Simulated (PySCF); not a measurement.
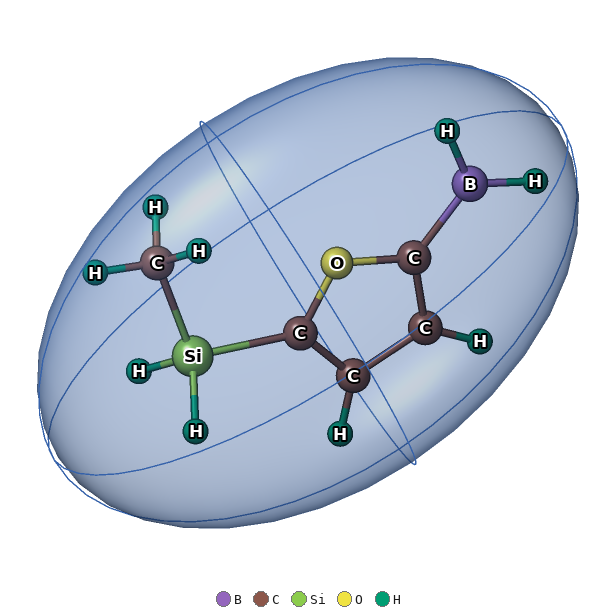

The ellipsoid shows the static dipole polarisability: its half-axes are proportional to the principal values. The geometry was computed by an optimisation with GFN2-xTB. No frequency run is at hand to confirm it as a minimum. Level of theory: CAM-B3LYP/def2-SVPD (PySCF 2.14.0).

Question: Give the principal values, the mean and the anisotropy.

Answer: Principal values 70.8, 105.6, 142.1 bohr³; mean 106.2 bohr³ (15.74 Å³); anisotropy 61.8 bohr³, so the longest axis is 2.01 times the shortest.

The geometry is semi-empirical. Around B, Si such bond lengths and angles can be off by a tenth of an ångström or more and by several degrees, and values that hang on the shape move with them.

Run time: the TDDFT CAM-B3LYP/def2-SVPD run behind this (17 atoms in its input) took 2.5 min on one thread of Intel Xeon at 2.5 GHz, with a peak memory of 1 GiB. The host was shared with other jobs.
